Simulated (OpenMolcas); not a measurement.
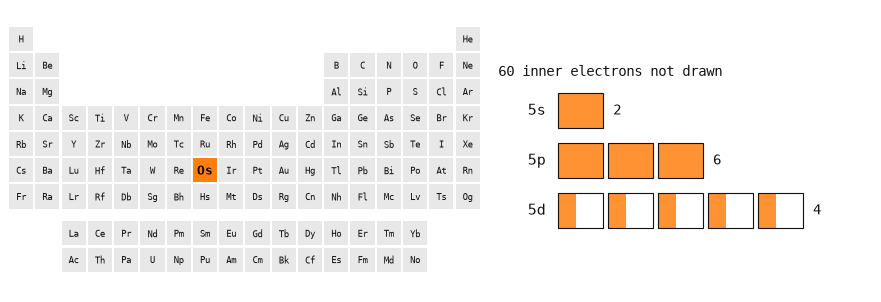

Left, the place of osmium in the periodic table; right, the outer shells of the leading configuration of the lowest level: a box for each of the 2l + 1 orbitals, shaded by the share of the shell that is filled, with the electron count at the right.

# Os⁴⁺ complex: multiconfigurational calculation (part 1 of 2)

- system: Os⁴⁺ with 6 ligands (F; octahedron, 1.89 Å), neutralised by 6 outer point charges of +0.33 e, whose field is part of the energies.
- method: state-averaged CASSCF, active space 4 electrons in the shell 5d, basis ANO-RCC-VDZP on the metal and ANO-RCC-VDZP on the ligands, DKH2 scalar Hamiltonian, spin-orbit coupling by RASSI with atomic mean-field integrals (OpenMolcas)

## Input
```
&GATEWAY
Coord
7

Os 0.0 0.0 0.0
F 1.890000 0.000000 0.000000
F 0.000000 1.890000 0.000000
F -1.890000 0.000000 0.000000
F 0.000000 -1.890000 0.000000
F 0.000000 0.000000 1.890000
F 0.000000 0.000000 -1.890000
Basis=Os.ANO-RCC-VDZP,F.ANO-RCC-VDZP
Group=XYZ
NoMove
AngMom=0.0 0.0 0.0
AMFI
RICD
XField
3 Angstrom 0
4.490000 0.000000 0.000000 0.333333
0.000000 4.490000 0.000000 0.333333
0.000000 0.000000 4.490000 0.333333
&SEWARD
&RASSCF
FileOrb=start.orb
Symmetry=1
Spin=5
nActEl=4 0 0
Inactive=30 34
Ras2=5 0
CIRoot=5 5 1
SDav=5
CIMx=300
Iter=150 100
PrWF=0.3
OrbListing=Nothing
MaxOrb=0
LevShft=1.0
>>> COPY $Project.JobIph JOB001
&RASSCF
FileOrb=start.orb
Symmetry=1
Spin=3
nActEl=4 0 0
Inactive=30 34
Ras2=5 0
CIRoot=45 45 1
SDav=45
CIMx=300
Iter=150 100
PrWF=0.3
OrbListing=Nothing
MaxOrb=0
LevShft=1.0
>>> COPY $Project.JobIph JOB002
&RASSCF
FileOrb=start.orb
Symmetry=1
Spin=1
nActEl=4 0 0
Inactive=30 34
Ras2=5 0
CIRoot=50 50 1
SDav=50
CIMx=300
Iter=150 100
PrWF=0.3
OrbListing=Nothing
MaxOrb=0
LevShft=1.0
>>> COPY $Project.JobIph JOB003
&RASSI
NrOfJobIphs=3 5 45 50
1 2 3 4 5
1 2 3 4 5 6 7 8 9 10 11 12 13 14 15 16 17 18 19 20 21 22 23 24 25 26 27
28 29 30 31 32 33 34 35 36 37 38 39 40 41 42 43 44 45
1 2 3 4 5 6 7 8 9 10 11 12 13 14 15 16 17 18 19 20 21 22 23 24 25 26 27
28 29 30 31 32 33 34 35 36 37 38 39 40 41 42 43 44 45 46 47 48 49 50
IphNames
JOB001
JOB002
JOB003
EJob
SpinOrbit
DIPRint=1.0
SOCoupling=1000.0
Subsets=2
Property=9
'ANGMOM' 1 'ANGMOM' 2 'ANGMOM' 3 'MLTPL  1' 1 'MLTPL  1' 2 'MLTPL  1' 3
'AMFI' 1 'AMFI' 2 'AMFI' 3
SOProperty=3
'ANGMOM' 1 'ANGMOM' 2 'ANGMOM' 3
```

The file start.orb holds starting orbitals from an earlier step. A driver script formed the levels outside the program, from RASSI's spin-orbit matrix and the active-space energies, averaged over the components of each term or state.

Command:
```bash
OMP_NUM_THREADS=1 MOLCAS_MEM=2457 MOLCAS_PROJECT=a pymolcas a.inp > a.log  # once for each step of the input, in one work folder
```

## Output (extracts)
```
--- SEWARD ---
Basis set label: OS.ANO-RCC...7S6P4D2F1G.

      Electronic valence basis set:
      ------------------
      Associated Effective Charge  76.000000 au
      Associated Actual Charge     76.000000 au
      Nuclear Model: Point charge

      Shell  nPrim  nBasis  Cartesian Spherical Contaminant
         s      24       7        X
         p      21       6        X
         d      15       4                 X
         f      11       2                 X
         g       4       1                 X
                  Relativistic Douglas-Kroll-Hess integrals:
                    - DKH order of Hamiltonian: 2
                    - DKH order of Properties : 0
                  Atomic mean-field integrals
--- RASSCF ---
Wave function specifications:
      -----------------------------

      Number of closed shell electrons         128
      Number of electrons in active shells       4
      Max number of holes in RAS1 space          0
      Max nr of electrons in RAS3 space          0
      Number of inactive orbitals               64
      Number of active orbitals                  5
      Number of secondary orbitals              83
      Spin quantum number                      2.0
      State symmetry                             1
Orbital specifications:
      -----------------------

      Symmetry species                           1   2
                                                ag  au
      Frozen orbitals                            0   0
      Inactive orbitals                         30  34
      Active orbitals                            5   0
      RAS1 orbitals                              0   0
      RAS2 orbitals                              5   0
      RAS3 orbitals                              0   0
      Secondary orbitals                        43  40
      Deleted orbitals                           0   0
      Number of basis functions                 78  74
      Number of CSFs                             5
      Number of root(s) required                 5
      Iter CI   SX   CI       RASSCF       Energy    max ROT     max BLB   max BLB  Level Ln srch  Step   QN
          iter iter root      energy       change     param      element    value   shift minimum  type update
 Nr of preliminary CI iterations:   1
      Total energies have been shifted. Add               -17000.00 au
        1   1   10    0  -834.12187612    0.00E+00  -1.07E-01*  24  51 2 -2.84E-01*  1.04   0.00    SX    NO
        2   1   11    0  -835.16960768   -1.05E+00* -9.90E-02   30  33 1  1.66E-01*  0.72   0.00    SX    NO
        3   1   11    0  -835.35916184   -1.90E-01*  4.06E-02   30  33 1  6.56E-02*  0.64   0.00    SX    NO
        4   1   10    0  -835.38672848   -2.76E-02*  1.65E-02   30  33 1  2.75E-02*  0.67   0.00    SX    NO
        5   1   10    0  -835.39237308   -5.64E-03*  1.29E-02   30  33 1  1.46E-02*  0.67   1.84    LS   YES
        6   1    9    0  -835.39385955   -1.49E-03* -5.68E-03   13  38 2  2.33E-02*  0.68   1.08    QN   YES
        7   1    9    0  -835.39435077   -4.91E-04* -1.78E-03   13  38 2 -8.91E-03*  0.68   0.80    QN   YES
        8   1    8    0  -835.39445864   -1.08E-04*  7.80E-04   13  38 2 -9.41E-04*  0.68   1.25    QN   YES
        9   1    8    0  -835.39447052   -1.19E-05*  2.22E-04    7  45 2  3.79E-04*  0.68   1.20    QN   YES
       10   1    7    0  -835.39447179   -1.27E-06* -1.08E-04    9  47 2  1.36E-04*  0.68   1.35    QN   YES
       11   1    6    0  -835.39447204   -2.46E-07*  4.28E-05   30  33 1 -3.99E-05   0.68   1.24    QN   YES
       12   1    6    0  -835.39447207   -2.91E-08* -1.35E-05    7  45 2 -1.84E-05   0.68   1.23    QN   YES
       13   1    5    0  -835.39447207   -3.17E-09  -3.94E-06   22  49 2  4.78E-06   0.68   1.24    QN   YES
      Convergence after 13 iterations
       14   1    5    0  -835.39447207   -4.77E-10  -3.94E-06   22  49 2  2.73E-06   0.68   1.24    QN   YES
      Natural orbitals and occupation numbers for root  1
      sym 1:   1.000000   1.000000   1.000000   1.000000   0.000000
      Natural orbitals and occupation numbers for root  2
      sym 1:   1.000000   1.000000   0.000000   1.000000   1.000000
      Natural orbitals and occupation numbers for root  3
      sym 1:   0.000000   1.000000   1.000000   1.000000   1.000000
::    RASSCF root number  1 Total energy: -17835.49819614
::    RASSCF root number  2 Total energy: -17835.49819614
::    RASSCF root number  3 Total energy: -17835.32532269
::    RASSCF root number  4 Total energy: -17835.32532269
::    RASSCF root number  5 Total energy: -17835.32532269
--- RASSCF ---
Wave function specifications:
      -----------------------------

      Number of closed shell electrons         128
      Number of electrons in active shells       4
      Max number of holes in RAS1 space          0
      Max nr of electrons in RAS3 space          0
      Number of inactive orbitals               64
      Number of active orbitals                  5
      Number of secondary orbitals              83
      Spin quantum number                      1.0
      State symmetry                             1
Orbital specifications:
      -----------------------

      Symmetry species                           1   2
                                                ag  au
      Frozen orbitals                            0   0
      Inactive orbitals                         30  34
      Active orbitals                            5   0
      RAS1 orbitals                              0   0
      RAS2 orbitals                              5   0
      RAS3 orbitals                              0   0
      Secondary orbitals                        43  40
      Deleted orbitals                           0   0
      Number of basis functions                 78  74
      Number of CSFs                            45
      Number of root(s) required                45
      Iter CI   SX   CI       RASSCF       Energy    max ROT     max BLB   max BLB  Level Ln srch  Step   QN
          iter iter root      energy       change     param      element    value   shift minimum  type update
 Nr of preliminary CI iterations:   1
      Total energies have been shifted. Add               -17000.00 au
        1   1   10    0  -835.29630450    0.00E+00  -6.82E-03   25  32 1 -9.90E-03*  0.65   0.00    SX    NO
        2   1   10    0  -835.29725956   -9.55E-04*  4.01E-03   25  32 1 -5.84E-03*  0.65   0.00    SX    NO
        3   1   10    0  -835.29751799   -2.58E-04*  2.33E-03   25  32 1 -3.39E-03*  0.66   0.00    SX    NO
        4   1    9    0  -835.29759625   -7.83E-05*  1.44E-03   25  32 1 -2.11E-03*  0.66   0.00    SX    NO
        5   1    9    0  -835.29762133   -2.51E-05*  1.78E-03   25  32 1 -1.22E-03*  0.66   2.24    LS   YES
        6   1    8    0  -835.29763251   -1.12E-05* -2.75E-04   14  38 2 -1.24E-03*  0.66   1.01    QN   YES
        7   1    8    0  -835.29763372   -1.21E-06*  1.13E-04   14  38 2  6.79E-04*  0.66   0.72    QN   YES
        8   1    7    0  -835.29763420   -4.71E-07* -1.10E-04   23  35 1  1.16E-04*  0.66   1.28    QN   YES
        9   1    6    0  -835.29763428   -8.61E-08* -6.14E-05   23  35 1  5.08E-05   0.66   1.37    QN   YES
       10   1    6    0  -835.29763430   -1.49E-08*  8.89E-06   14  38 2 -1.87E-05   0.66   1.14    QN   YES
       11   1    5    0  -835.29763430   -9.97E-10  -2.40E-06   22  54 1 -4.38E-06   0.66   1.39    QN   YES
      Convergence after 11 iterations
       12   1    5    0  -835.29763430   -2.15E-10  -2.40E-06   14  38 2  2.33E-06   0.66   1.39    QN   YES
      Natural orbitals and occupation numbers for root  1
      sym 1:   0.999972   1.988072   1.000031   0.004161   0.007765
      Natural orbitals and occupation numbers for root  2
      sym 1:   0.998138   1.001975   1.989964   0.006832   0.003090
      Natural orbitals and occupation numbers for root  3
      sym 1:   0.998079   1.002032   1.989936   0.006897   0.003056
::    RASSCF root number  1 Total energy: -17835.58858189
::    RASSCF root number  2 Total energy: -17835.58858189
::    RASSCF root number  3 Total energy: -17835.58858189
::    RASSCF root number  4 Total energy: -17835.43191066
::    RASSCF root number  5 Total energy: -17835.43191066
::    RASSCF root number  6 Total energy: -17835.42588292
::    RASSCF root number  7 Total energy: -17835.42588292
::    RASSCF root number  8 Total energy: -17835.42588292
::    RASSCF root number  9 Total energy: -17835.42239024
::    RASSCF root number 10 Total energy: -17835.42239024
::    RASSCF root number 11 Total energy: -17835.42239024
::    RASSCF root number 12 Total energy: -17835.41684953
::    RASSCF root number 13 Total energy: -17835.41039506
::    RASSCF root number 14 Total energy: -17835.40462220
::    RASSCF root number 15 Total energy: -17835.40462220
::    RASSCF root number 16 Total energy: -17835.35738256
::    RASSCF root number 17 Total energy: -17835.35738256
::    RASSCF root number 18 Total energy: -17835.35738256
::    RASSCF root number 19 Total energy: -17835.35730742
::    RASSCF root number 20 Total energy: -17835.35730742
::    RASSCF root number 21 Total energy: -17835.35730742
::    RASSCF root number 22 Total energy: -17835.25838822
::    RASSCF root number 23 Total energy: -17835.25838822
::    RASSCF root number 24 Total energy: -17835.25838822
::    RASSCF root number 25 Total energy: -17835.25599120
::    RASSCF root number 26 Total energy: -17835.25599120
::    RASSCF root number 27 Total energy: -17835.25599120
::    RASSCF root number 28 Total energy: -17835.24150119
::    RASSCF root number 29 Total energy: -17835.24150119
::    RASSCF root number 30 Total energy: -17835.23414341
--- RASSCF ---
Wave function specifications:
      -----------------------------

      Number of closed shell electrons         128
      Number of electrons in active shells       4
      Max number of holes in RAS1 space          0
      Max nr of electrons in RAS3 space          0
      Number of inactive orbitals               64
      Number of active orbitals                  5
      Number of secondary orbitals              83
      Spin quantum number                      0.0
      State symmetry                             1
Orbital specifications:
      -----------------------

      Symmetry species                           1   2
                                                ag  au
      Frozen orbitals                            0   0
      Inactive orbitals                         30  34
      Active orbitals                            5   0
      RAS1 orbitals                              0   0
      RAS2 orbitals                              5   0
      RAS3 orbitals                              0   0
      Secondary orbitals                        43  40
      Deleted orbitals                           0   0
      Number of basis functions                 78  74
      Number of CSFs                            50
      Number of root(s) required                50
      Iter CI   SX   CI       RASSCF       Energy    max ROT     max BLB   max BLB  Level Ln srch  Step   QN
          iter iter root      energy       change     param      element    value   shift minimum  type update
 Nr of preliminary CI iterations:   1
      Total energies have been shifted. Add               -17000.00 au
        1   1   10    0  -835.24988254    0.00E+00   3.18E-03   33  49 1  4.72E-03*  0.63   0.00    SX    NO
        2   1    9    0  -835.25012354   -2.41E-04*  1.79E-03   25  32 1 -2.59E-03*  0.63   0.00    SX    NO
        3   1    9    0  -835.25018809   -6.46E-05*  1.05E-03   25  32 1 -1.52E-03*  0.63   0.00    SX    NO
        4   1    8    0  -835.25020762   -1.95E-05*  6.50E-04   25  32 1 -9.39E-04*  0.63   0.00    SX    NO
        5   1    8    0  -835.25021391   -6.30E-06*  8.31E-04   25  32 1 -5.47E-04*  0.63   2.28    LS   YES
        6   1    8    0  -835.25021680   -2.89E-06* -1.06E-04   14  38 2 -5.91E-04*  0.63   1.00    QN   YES
        7   1    7    0  -835.25021709   -2.90E-07* -5.89E-05   14  38 2  3.29E-04*  0.63   0.73    QN   YES
        8   1    6    0  -835.25021721   -1.18E-07*  4.43E-05   23  34 1 -4.16E-05   0.63   1.33    QN   YES
        9   1    6    0  -835.25021723   -2.30E-08*  1.84E-05   13  36 2 -2.03E-05   0.63   1.25    QN   YES
       10   1    5    0  -835.25021723   -2.74E-09  -3.36E-06   14  38 2 -7.93E-06   0.63   1.19    QN   YES
      Convergence after 10 iterations
       11   1    5    0  -835.25021723   -2.11E-10  -3.36E-06   22  56 1  2.18E-06   0.63   1.19    QN   YES
      Natural orbitals and occupation numbers for root  1
      sym 1:   0.992540   0.004959   1.970348   0.024744   1.007409
      Natural orbitals and occupation numbers for root  2
      sym 1:   1.976468   0.003020   1.010379   0.020264   0.989870
      Natural orbitals and occupation numbers for root  3
      sym 1:   0.921225   0.020078   1.085529   0.003264   1.969904
::    RASSCF root number  1 Total energy: -17835.54821927
::    RASSCF root number  2 Total energy: -17835.54821927
::    RASSCF root number  3 Total energy: -17835.54821927
::    RASSCF root number  4 Total energy: -17835.54347701
::    RASSCF root number  5 Total energy: -17835.54347701
::    RASSCF root number  6 Total energy: -17835.49492308
::    RASSCF root number  7 Total energy: -17835.39502745
::    RASSCF root number  8 Total energy: -17835.39502745
::    RASSCF root number  9 Total energy: -17835.39502745
::    RASSCF root number 10 Total energy: -17835.39436042
::    RASSCF root number 11 Total energy: -17835.38541254
::    RASSCF root number 12 Total energy: -17835.38541254
::    RASSCF root number 13 Total energy: -17835.38541254
::    RASSCF root number 14 Total energy: -17835.37833785
::    RASSCF root number 15 Total energy: -17835.37833785
::    RASSCF root number 16 Total energy: -17835.34810481
::    RASSCF root number 17 Total energy: -17835.32402472
::    RASSCF root number 18 Total energy: -17835.32402472
::    RASSCF root number 19 Total energy: -17835.32402472
::    RASSCF root number 20 Total energy: -17835.31570829
::    RASSCF root number 21 Total energy: -17835.31570829
::    RASSCF root number 22 Total energy: -17835.31570829
::    RASSCF root number 23 Total energy: -17835.23005572
::    RASSCF root number 24 Total energy: -17835.23005572
::    RASSCF root number 25 Total energy: -17835.23005572
::    RASSCF root number 26 Total energy: -17835.22406356
::    RASSCF root number 27 Total energy: -17835.22406356
::    RASSCF root number 28 Total energy: -17835.21917157
::    RASSCF root number 29 Total energy: -17835.19553937
::    RASSCF root number 30 Total energy: -17835.19553937
```

(Continued in part 2.) Outcome of the run: converged.

The OpenMolcas run behind this (7 atoms in its input) took 60 s of wall time on one thread of Arm Neoverse V1. The host was shared with other jobs, which can slow a run.
